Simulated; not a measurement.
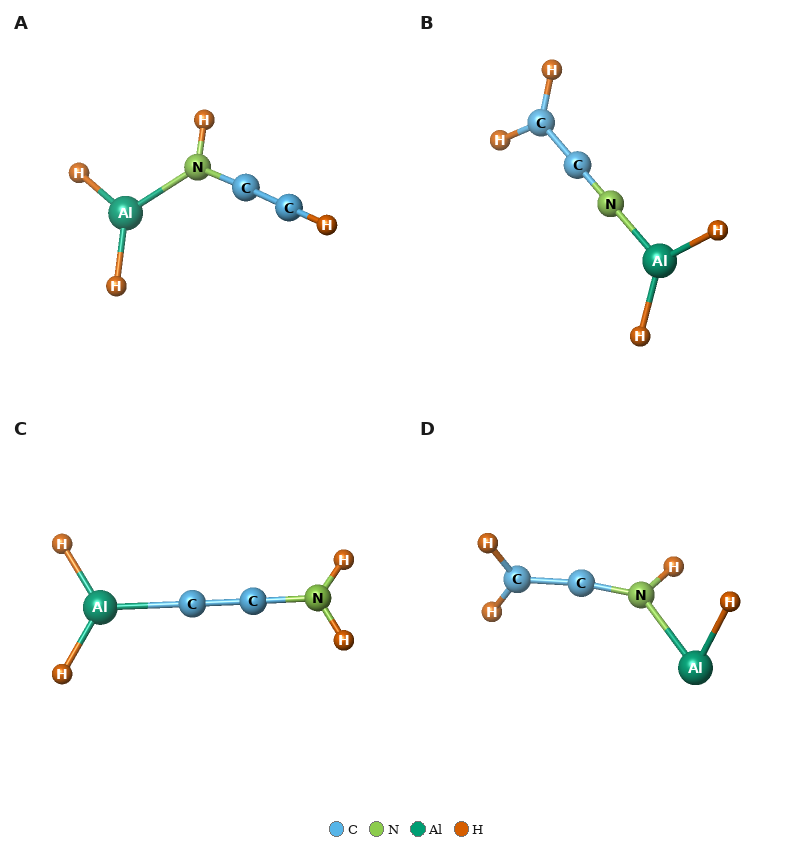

4 stationary structures of one formula. Geometries: PBE-D4/def2-SVP. Electronic energies: PBE-D4/def2-SVP, without zero-point energy. No frequency run is at hand to confirm each as a minimum. Each is one conformer, not always the lowest.

**Rank them by energy, lowest first.**

B is lowest; A lies 1.010 eV above it (Cs), C lies 1.227 eV above it, D lies 1.828 eV above it (C1).

Run times: 4 timed runs behind this (inputs of 8 atoms) needed 8.5 to 35 s of wall time each, on 2 threads of Intel Xeon Platinum 8259CL. The hosts were shared, so the times are rough. The program was a development build.
